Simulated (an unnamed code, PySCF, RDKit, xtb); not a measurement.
**Solving [MgAlPNH2]+, step by step**

Only the formula [MgAlPNH2]+ is given (charge +1). Aim: find the structure of lowest free energy at 400 K, then its properties.

Plan: many cheap relaxations first (GFN2-xTB), then density-functional screening, relaxation at B3LYP/6-31G*, vibrations and a final energy. The numbers are computed, not measured.

7 further runs of the same task are left out: 7 set aside as unsound or not needed.

## Step 1: Drawing up candidates

A program enumerates the bonding patterns with one Lewis structure each (two rings at most, one unusual centre or charged pair), with their diastereomers. O–O, O–halogen and N–halogen bonds and N–N–N chains are not drawn. That gives 76 candidates, of which 1 could not be built in three dimensions.

c004 [MgH][AlH][N+]#P; c024 [Mg]1[N@@H+]2[AlH][P@]12; c029 [NH]1[Mg][P@H][Al+]1; c032 [NH+]1=[P@+]2[Mg][Al@H-]12; c035 [Mg]1[N+]2=[P@@H+][Al@@H-]12; c042 N#[P+][AlH][MgH]; c049 P[N@]1[Mg][Al+]1; c086 [AlH2][P@@+]1=[N][Mg]1; c090 [Mg]1[N@@H+]2[P@H][Al]12; c100 [MgH][N+]1=[P][AlH]1; c137 [AlH2][Mg][N+]#P; c153 N#[P@H][Al+][MgH]; c183 [NH+]1=[P@+]2[Mg][Al@@H-]12; c195 [MgH][P@]1[NH][Al+]1; c196 [NH+]1=[P][Mg][AlH]1; c202 N#[P@@H][Mg][AlH+]; c265 N=[P@@H]1[Mg][Al+]1; c271 [MgH]/[P]=[N]/[AlH+]; c273 N#[P@H][Mg][AlH+]; c289 [N]1=[P@H+][Mg][AlH]1; c295 [MgH-]1[N+]2=[P@@H+][Al]12; c303 N#[P+][Mg][AlH2]; c307 [NH]1[Al+][Mg][P@H]1; c312 [NH+]1=[P@+]2[MgH-][Al]12; c315 [AlH]1[N+]2=[P@H+][Mg-]12; c322 [MgH][N@@]1[Al+][P@H]1; c361 N=[P][Al+][MgH]; c376 [Mg]1[N@]2[AlH][P@H+]12; c401 [MgH]/[N]=[P]/[AlH+]; c415 [MgH]/[P]=[N]\[AlH+]; c431 [MgH][Al]1[NH+]=[P]1; c434 [N]1=[P@@H+][AlH][Mg]1; c446 [NH2+]1[Al]2[Mg][P@]12; c458 P=[N+]1[Mg][AlH]1; c475 [MgH][P@+]1=[N][AlH]1; c476 [MgH][Al]1[N]=[P@@H+]1; c518 N=[P@@+]1[Mg][AlH]1; c520 [AlH2][P@+]1=[N][Mg]1; c524 [MgH][Al]1[N]=[P@H+]1; c550 [Mg]1[N@H+]2[AlH][P@]12; and 35 more.

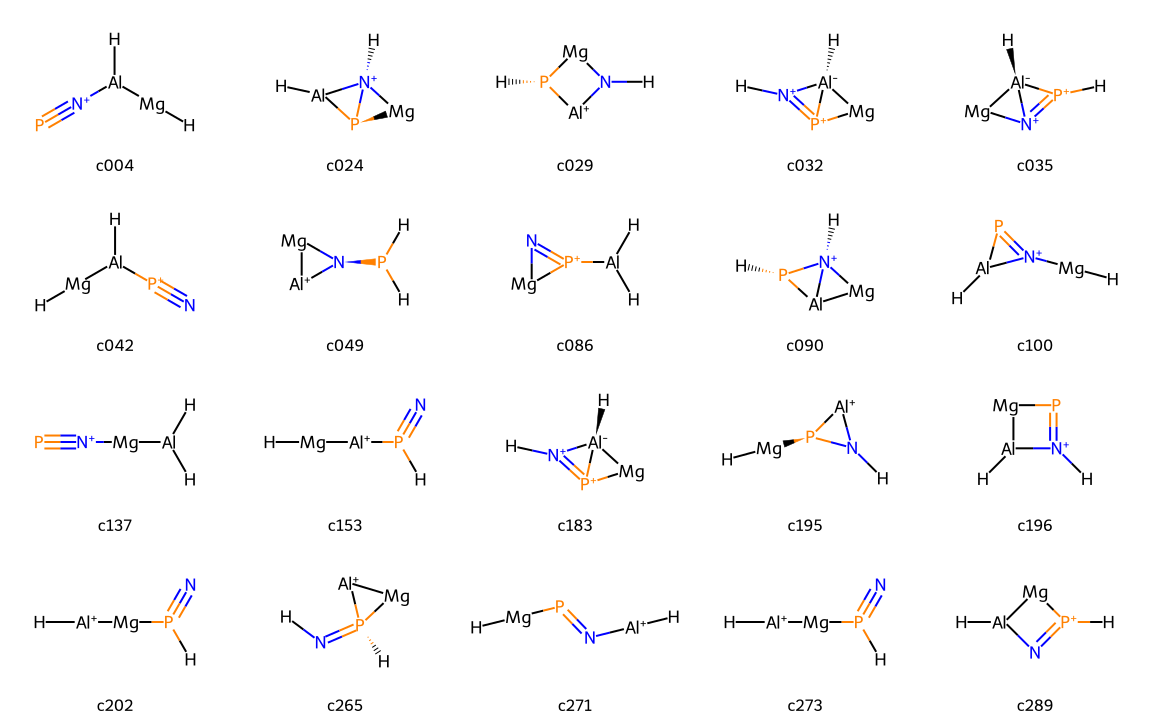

Structural formulas of the candidates (the first 20).

Candidates are built by distance geometry, with a force field where one applies, in up to four conformers (letters a to d). 6 starts with atoms placed at random are added, to find patterns that the rules miss.

## Step 2: Search with GFN2-xTB

All 82 starts are relaxed the same way. One of them, c942a (enumerated, embedded by distance geometry and UFF), in full:

File start.xyz:

```xyz
6
c942a
Al     1.309620     0.545146    -0.489467
Mg     1.875707     1.240593     1.676621
N     -0.047078     0.794467     1.142243
P      0.344788     2.304347     0.593275
H     -0.837026     0.127471     1.422810
H      1.693511    -0.166962    -1.860569
```

Started as:

```sh
$ xtb start.xyz --gfn 2 --opt --chrg 1
```

What it wrote, shortened:

```text
* xtb version 6.7.1
[...]
          :  # basis functions                  36          :
[...]
          :  # electrons                        16          :
[...]
          :  Hamiltonian                  GFN2-xTB          :
[...]
          :  net charge                          1          :
          :  unpaired electrons                  0          :
[...]
   *** convergence criteria satisfied after 27 iterations ***
[...]
   *** GEOMETRY OPTIMIZATION CONVERGED AFTER 17 ITERATIONS ***
[...]
   *** convergence criteria satisfied after 3 iterations ***
[...]
         ::                     SUMMARY                     ::
         :::::::::::::::::::::::::::::::::::::::::::::::::::::
         :: total energy              -7.655014045792 Eh    ::
         :: gradient norm              0.000419193993 Eh/a0 ::
         :: HOMO-LUMO gap              1.591376081690 eV    ::
         ::.................................................::
         :: SCC energy                -7.712499062522 Eh    ::
         :: -> isotropic ES            0.128558586954 Eh    ::
         :: -> anisotropic ES         -0.016386640691 Eh    ::
         :: -> anisotropic XC         -0.000890917565 Eh    ::
         :: -> dispersion             -0.004082879806 Eh    ::
         :: repulsion energy           0.057485016730 Eh    ::
         :: add. restraining           0.000000000000 Eh    ::
         :: total charge               1.000000000000 e     ::
         :::::::::::::::::::::::::::::::::::::::::::::::::::::
[...]
         8        2.0000           -0.5191249             -14.1261 (HOMO)
         9                         -0.4606430             -12.5347 (LUMO)
[...]
          | TOTAL ENERGY               -7.655014045792 Eh   |
          | GRADIENT NORM               0.000419193993 Eh/α |
          | HOMO-LUMO GAP               1.591376081690 eV   |
           -------------------------------------------------
[...]
```

## Step 3: The minima found

80 of the 82 relaxations converged; 38 ended on a minimum already found. 42 distinct structures remain, the lowest 22 here:

| label | start | SMILES after | spin | energy (kcal/mol) | note |
| --- | --- | --- | --- | --- | --- |
| c415a | drawn | [Mg][P][N][AlH2] ‡ | singlet | 0.0 | bonds changed |
| c588a | drawn | [Mg][P][N][AlH2] ‡ | singlet | 4.3 | bonds changed |
| c303a | drawn | [Mg][AlH2][N][P] ‡ | singlet | 6.0 | bonds changed |
| c307a | drawn | [NH]1[Al+][Mg][P@H]1 | singlet | 11.2 |  |
| c659a | drawn | [NH]1[Al+][Mg][P@H]1 | singlet | 11.2 | bonds changed |
| c202a | drawn | [Mg][AlH][N][PH] ‡ | singlet | 12.6 | bonds changed |
| c931a | drawn | [MgH][AlH][N][P] ‡ | singlet | 13.5 | H-bridged |
| c458a | drawn and random | [Mg][AlH][N][PH] ‡ | singlet | 16.6 | bonds changed |
| c196a | drawn | [NH+]1=[P][Mg][AlH]1 | singlet | 17.1 |  |
| c865a | drawn | [MgH][Al+][N]=P | singlet | 17.2 |  |
| c885a | drawn | [Mg][AlH][N][PH] ‡ | singlet | 17.3 | bonds changed |
| c764a | drawn | [Mg][AlH][N][PH] ‡ | singlet | 17.3 | bonds changed |
| c024a | drawn | [NH]1[AlH]2[Mg][P]12 ‡ | singlet | 18.3 | bonds changed |
| c875 | random and drawn | [Mg][P]1[NH][AlH]1 ‡ | singlet | 18.6 |  |
| c932a | drawn | [Mg][P]1[NH][AlH]1 ‡ | singlet | 18.6 | bonds changed |
| c137a | drawn | [AlH2][Mg][N+]#P | singlet | 19.0 |  |
| c295a | drawn | [Al][N]1[MgH][PH]1 ‡ | singlet | 19.2 | bonds changed |
| c004a | drawn | [MgH][AlH][N+]#P | singlet | 19.4 |  |
| c797a | drawn | [Mg][AlH]1[NH][P]1 ‡ | singlet | 20.5 | bonds changed |
| c095 | random and drawn | [MgH][N]([Al])[PH] ‡ | singlet | 21.1 |  |
| c042a | drawn | [MgH][AlH]1[N][P]1 ‡ | singlet | 25.1 | bonds changed |
| c776a | drawn | [Mg][PH][N][AlH] ‡ | singlet | 26.1 | bonds changed |

‡ marks the bonded skeleton alone, with all bonds drawn single: no Lewis structure was assigned that passes a check against the bond lengths.

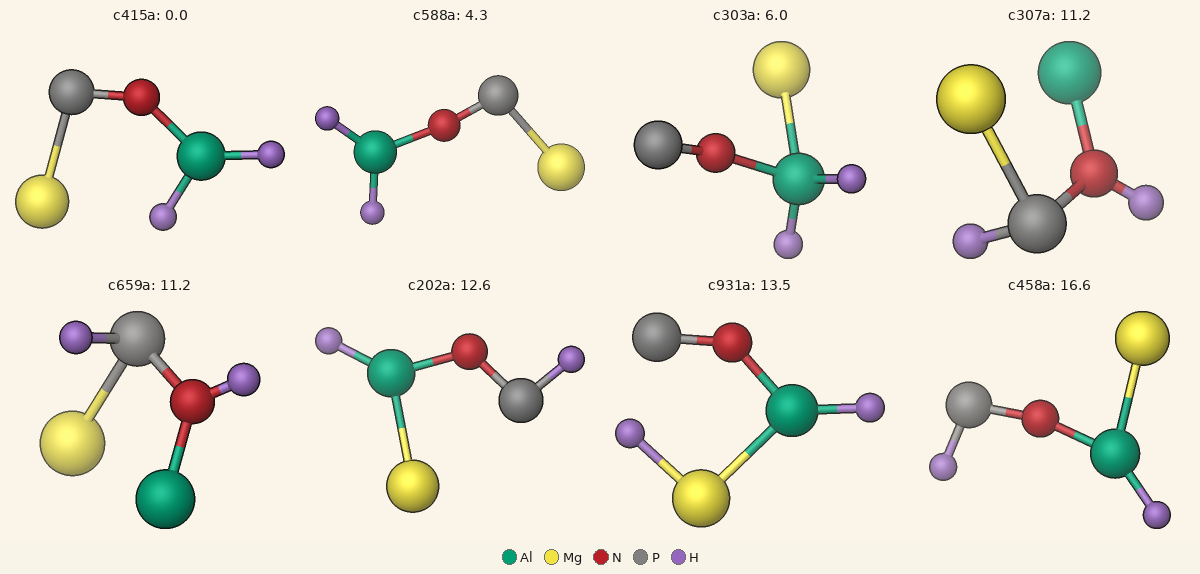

The 8 lowest minima that did not fall apart, with their GFN2-xTB energies in kcal/mol.

## Step 4: Second filter: single points

A choice of the minima (the low ones first, few conformers of a pattern, up to a cap) and the lowest that fell apart get a single point at r2SCAN-D4/def2-SVP on the tight-binding geometry, and one at HF/STO-3G for comparison. The lowest singlets are also tried as triplets at the same geometry (label ending in t). Within 40 kcal/mol but not screened, among others: c885a, c764a, c797a, c095, c042a, c776a, c431a, c808a, c312a, c583a and 11 more. The first, c415a:

File input.yaml:

```yaml
crystal:
  periodic: [false, false, false]
  atoms:
    - symbol: Al
      position_ang: [1.296174, 0.077052, -0.260520]
    - symbol: Mg
      position_ang: [-1.421747, 1.490821, 1.722379]
    - symbol: N
      position_ang: [1.587353, 1.660238, 0.572884]
    - symbol: P
      position_ang: [0.829014, 2.629915, 1.473290]
    - symbol: H
      position_ang: [-0.215980, -0.280181, 0.161411]
    - symbol: H
      position_ang: [2.168203, -0.796479, -1.156651]
basis:
  gaussian: {orbitals: def2-SVP}
scf: {lower_state_search: "off"}
hamiltonian: {xc: r2scan, dispersion: d4}
total_charge: 1
```

Started as:

```sh
$ dft run input.yaml --threads 1 --pin off --max-ram 2610MiB --events-out events.jsonl --progress --plain --runs-dir runs
```

What it wrote, shortened:

```text
Warning: RAYON_NUM_THREADS=1 ignored (pool sized by the plan → 1); use --threads N
Functional definition: r2SCAN
  name "r2SCAN"
[...]
867 factors; their error is unknown
[...]
mean field -22834.22780694 eV, -839.1423943095 hartree, gradient 7.3e-6 eV, S^2 0.000000; 0 other end points of the search recorded, 0 dependent functions left out
reference -22834.22782073 eV, -839.1423948165 hartree; 24, 24 occupied and 54, 54 virtual orbitals, 867 factors
Total energy: -22834.26822995 eV, -839.1438798278 hartree
Checks for a lower state left out: stability, starts, cluster_reference, orbital_swaps, neighbouring_geometries, increment
```

Wall time 6.6 s (1 thread of AMD EPYC (Zen 3), shared host).

Relative energies in kcal/mol, each column from its lowest structure that stays in one piece:

| label | SMILES | spin | GFN2-xTB | HF/STO-3G | r2SCAN-D4/def2-SVP |
| --- | --- | --- | --- | --- | --- |
| c659a | [NH]1[Al+][Mg][P@H]1 | singlet | 11.2 | 3.1 | 0.0 |
| c307a | [NH]1[Al+][Mg][P@H]1 | singlet | 11.2 | 2.6 | 0.1 |
| c875 | [Mg][P]1[NH][AlH]1 ‡ | singlet | 18.6 | 29.5 | 6.9 |
| c932a | [Mg][P]1[NH][AlH]1 ‡ | singlet | 18.6 | 30.7 | 7.6 |
| c196a | [NH+]1=[P][Mg][AlH]1 | singlet | 17.1 | 10.0 | 10.4 |
| c415a | [Mg][P][N][AlH2] ‡ | singlet | 0.0 | 18.3 | 14.3 |
| c024a | [NH]1[AlH]2[Mg][P]12 ‡ | singlet | 18.3 | 40.7 | 15.9 |
| c588a | [Mg][P][N][AlH2] ‡ | singlet | 4.3 | 16.5 | 19.4 |
| c137a | [AlH2][Mg][N+]#P | singlet | 19.0 | 0.0 | 19.9 |
| c875t | [Mg][P]1[NH][AlH]1 ‡ | triplet | – | – | 22.2 |
| c865a | [MgH][Al+][N]=P | singlet | 17.2 | 20.3 | 22.8 |
| c303a | [Mg][AlH2][N][P] ‡ | singlet | 6.0 | 16.1 | 23.8 |
| c931a | [MgH][AlH][N][P] ‡ | singlet | 13.5 | 40.2 | 24.0 |
| c202a | [Mg][AlH][N][PH] ‡ | singlet | 12.6 | 34.4 | 26.6 |
| c295a | [Al][N]1[MgH][PH]1 ‡ | singlet | 19.2 | 16.6 | 29.1 |
| c458a | [Mg][AlH][N][PH] ‡ | singlet | 16.6 | 50.8 | 29.3 |
| c004a | [MgH][AlH][N+]#P | singlet | 19.4 | 18.5 | 31.3 |
| c659at | [NH]1[Al+][Mg][P@H]1 | triplet | – | – | 35.7 |

‡ marks the bonded skeleton alone, with all bonds drawn single: no Lewis structure was assigned that passes a check against the bond lengths.

Measured from c659a, GFN2-xTB misplaces c303a by 29 kcal/mol against r2SCAN-D4/def2-SVP, so minima dropped on its energies alone could hide the lowest isomer.

## Step 5: Third filter: density-functional geometries

6 candidates are relaxed at B3LYP/6-31G* (chosen among the lowest in one piece). The first, c659a:

File input.yaml:

```yaml
crystal:
  periodic: [false, false, false]
  atoms:
    - {symbol: Al, position_ang: [2.045270, -0.487071, 0.598732]}
    - {symbol: Mg, position_ang: [-0.154144, -0.026084, 2.194293]}
    - {symbol: "N", position_ang: [1.069132, 0.663088, -0.391670]}
    - {symbol: P, position_ang: [-0.249070, 1.502783, 0.324535]}
    - {symbol: H, position_ang: [1.061803, 0.739467, -1.406540]}
    - {symbol: H, position_ang: [0.542144, 2.387509, 1.145519]}
basis:
  gaussian: {orbitals: 6-31G_st_-spherical.json}
total_charge: 1
hamiltonian: {xc: {name: B3LYP}}
scf: {lower_state_search: off}
relax: {f_tol: 0.003}
```

The basis set 6-31G* is read from a file made from the Basis Set Exchange's data (not shown).

Started as:

```sh
$ dft run input.yaml --threads 1 --pin off --max-ram 2610MiB --events-out events.jsonl --progress --plain --runs-dir runs
```

What it wrote, shortened:

```text
Warning: RAYON_NUM_THREADS=1 ignored (pool sized by the plan → 1); use --threads N
[...]
Functional definition: B3LYP
  name "B3LYP"
[...]
734 factors; integrals over basis functions are off by at most 4.9e-4 eV
[...]
mean field -22846.08673376 eV, -839.5782018318 hartree, gradient 5.0e-6 eV, S^2 0.000000; 0 other end points of the search recorded, 0 dependent functions left out
[...]
Atom 2 at     1.180937     0.792934    -0.480467 Å, force     0.000890    -0.000968    -0.000087 eV/Å
Atom 3 at    -0.178186     1.498901     0.315127 Å, force     0.000324     0.000962    -0.000028 eV/Å
Atom 4 at     1.017017     0.643875    -1.476310 Å, force     0.000035    -0.000496    -0.000032 eV/Å
Atom 5 at     0.519479     2.401532     1.181065 Å, force    -0.000990     0.000699     0.000563 eV/Å
Dipole moment:    -0.230818    -0.636185     0.837270 e Å
Checks for a lower state left out: stability, starts, cluster_reference, orbital_swaps, neighbouring_geometries, increment
```

It took 98 s on 1 thread of AMD EPYC (Zen 3), shared host.

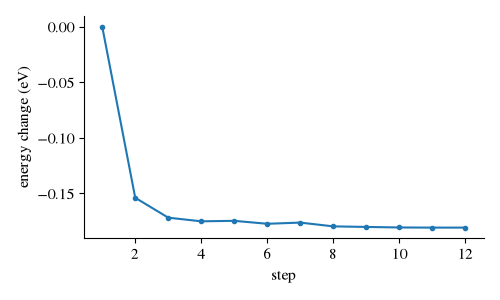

Energy along the run, all evaluated steps.

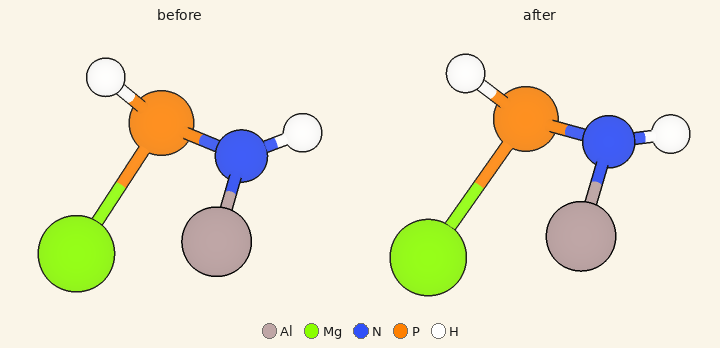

Before and after, at one scale.

After the run. Bond lengths: Al1–Mg2 2.958 Å, Al1–N3 1.856 Å, Mg2–P4 2.589 Å, N3–P4 1.726 Å, N3–H5 1.020 Å, P4–H6 1.432 Å. Angles: Al1–Mg2–P4 64.7°, Mg2–Al1–N3 83.5°, Al1–N3–P4 112.7°, Mg2–P4–N3 98.2°, Al1–N3–H5 121.8°, P4–N3–H5 112.5°, Mg2–P4–H6 85.8°, N3–P4–H6 98.8°.

## Step 6: After refinement

| label | spin | r2SCAN-D4/def2-SVP (kcal/mol) | B3LYP/6-31G*, relaxed (kcal/mol) | time | note |
| --- | --- | --- | --- | --- | --- |
| c659a | singlet | 0.0 | 0.0 | 98 s |  |
| c307a | singlet | 0.1 | 0.0 | 1.8 min | same minimum as c659a |
| c875 | singlet | 6.9 | 6.5 | 71 s |  |
| c932a | singlet | 7.6 | 6.5 | 78 s | same minimum as c875 |
| c196a | singlet | 10.4 | 8.4 | 77 s |  |
| c415a | singlet | 14.3 | 8.6 | 79 s | rearranged to [H]1[Mg][P][N][AlH]1 ‡ |

‡ marks the bonded skeleton alone, with all bonds drawn single: no Lewis structure was assigned that passes a check against the bond lengths.

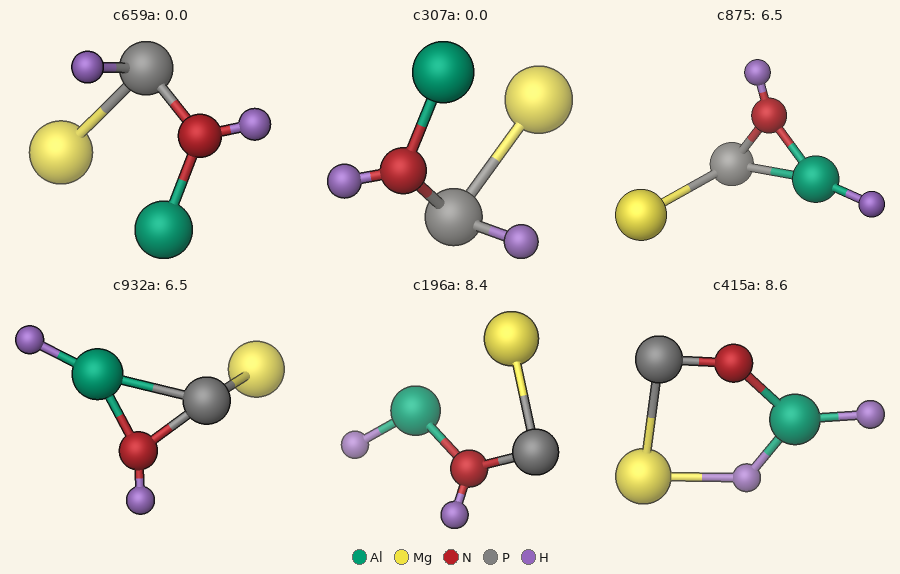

The relaxed structures, with energies at B3LYP/6-31G* in kcal/mol.

## Step 7: Are they minima? Harmonic frequencies

The lowest few in one piece go on as finalists (c415a drops out). Harmonic vibrations at B3LYP/6-31G* test each finalist and give the zero-point energy and the thermal terms. The first, c659a:

File input.yaml:

```yaml
basis:
  gaussian:
    orbitals: 6-31G_st_-spherical.json
crystal:
  periodic: [false, false, false]
  atoms:
    - {symbol: Al, position_ang: [2.048902, -0.469626, 0.566549]}
    - {symbol: Mg, position_ang: [-0.273013, -0.087923, 2.358905]}
    - {symbol: "N", position_ang: [1.180937, 0.792934, -0.480467]}
    - {symbol: P, position_ang: [-0.178186, 1.498901, 0.315127]}
    - {symbol: H, position_ang: [1.017017, 0.643875, -1.476310]}
    - {symbol: H, position_ang: [0.519479, 2.401532, 1.181065]}
total_charge: 1
hamiltonian:
  xc: {name: B3LYP}
scf:
  lower_state_search: off
phonons: {}
```

The basis set 6-31G* is read from a file made from the Basis Set Exchange's data (not shown).

Started as:

```sh
$ dft run input.yaml --threads 1 --pin off --max-ram 2610MiB --events-out events.jsonl --progress --plain --runs-dir runs
```

What it wrote, shortened:

```text
Warning: RAYON_NUM_THREADS=1 ignored (pool sized by the plan → 1); use --threads N
Functional definition: B3LYP
  name "B3LYP"
[...]
734 factors; integrals over basis functions are off by at most 4.8e-4 eV
[...]
mean field -22846.26753338 eV, -839.5848460955 hartree, gradient 1.7e-6 eV, S^2 0.000000; 0 other end points of the search recorded, 0 dependent functions left out
[...]
Atom 4 at     1.017017     0.643875    -1.476310 Å, force     0.000057    -0.000499     0.000001 eV/Å
Atom 5 at     0.519479     2.401532     1.181065 Å, force    -0.000952     0.000661     0.000569 eV/Å
Dipole moment:    -0.230821    -0.636183     0.837272 e Å
Vibrations: 106.21 181.39 203.82 295.59 437.33 527.84 673.52 749.63 945.14 1159.19 2335.91 3522.03 cm⁻¹, zero-point energy 0.690443 eV
Checks for a lower state left out: stability, starts, cluster_reference, orbital_swaps, neighbouring_geometries, increment
```

Wall time 4.2 min (1 thread of AMD EPYC (Zen 3), shared host).

## Step 8: Zero-point energy and free-energy terms

At 400 K and 1 atm, ideal gas, rigid rotor and harmonic oscillator:

| label | SMILES | spin | point group | lowest mode (cm⁻¹) | zero-point (kcal/mol) | G − E (kcal/mol) |
| --- | --- | --- | --- | --- | --- | --- |
| c659a | [NH]1[Al+][Mg][P@H]1 | singlet | C1 | 106 | 15.9 | -11.8 |
| c875 | [Mg][P]1[NH][AlH]1 ‡ | singlet | C1 | 101 | 15.1 | -12.6 |
| c196a | [NH+]1=[P][Mg][AlH]1 | singlet | Cs | 146 | 15.3 | -11.5 |

Chiral structures get −RT ln 2 for their mirror image.

‡ marks the bonded skeleton alone, with all bonds drawn single: no Lewis structure was assigned that passes a check against the bond lengths.

## Step 9: The final energy

Each finalist gets a single point at CCSD(T)/def2-TZVP.

c659a, CCSD(T)/def2-TZVP:

File input.yaml:

```yaml
crystal:
  periodic: [false, false, false]
  atoms:
    - symbol: Al
      position_ang: [2.048902, -0.469626, 0.566549]
    - symbol: Mg
      position_ang: [-0.273013, -0.087923, 2.358905]
    - symbol: "N"
      position_ang: [1.180937, 0.792934, -0.480467]
    - symbol: P
      position_ang: [-0.178186, 1.498901, 0.315127]
    - symbol: H
      position_ang: [1.017017, 0.643875, -1.476310]
    - symbol: H
      position_ang: [0.519479, 2.401532, 1.181065]
basis:
  gaussian:
    orbitals: def2-TZVP
total_charge: 1
correlation:
  method: ccsd_t
  frozen_orbitals: {P: 5, Mg: 1, H: 0, Al: 5, "N": 1}
```

Started as:

```sh
$ dft run input.yaml --threads 1 --pin off --max-ram 2610MiB --events-out events.jsonl --progress --plain --runs-dir runs
```

What it wrote, shortened:

```text
Warning: RAYON_NUM_THREADS=1 ignored (pool sized by the plan → 1); use --threads N
Functional definition: HF
  name "HF"
[...]
1019 factors; integrals over basis functions are off by at most 1.4e-3 eV
[...]
mean field -22794.87560455 eV, -837.6962275456 hartree, gradient 1.5e-6 eV, S^2 0.000000; 2 other end points of the search recorded, 0 dependent functions left out; unrestricted orbitals would lower it
12 core orbitals not correlated, not the lowest: weight in the atoms' cores, before any rotation towards them, 1.000 or more for the frozen orbitals, at most 0.000 for the correlated occupied ones
reference -22794.87560455 eV, -837.6962275456 hartree; 12, 12 occupied and 125, 125 virtual orbitals, 1019 factors
second order -16.28143161 eV of doubles, -0.00000000 eV of singles
cycle   1  -16.59397085 eV  change   -3.1e-1 eV  update   1.2e-1
[...]
cycle  13  -17.15534411 eV  change    7.8e-7 eV  update   1.0e-5
perturbative correction -0.75555665 eV, -0.0277661948 hartree
Total energy: -22812.78650531 eV, -838.3544410083 hartree
```

It took 94 s on 1 thread of AMD EPYC (Zen 3), shared host; peak memory 0.97 GiB.

[end of part 1 of 2]
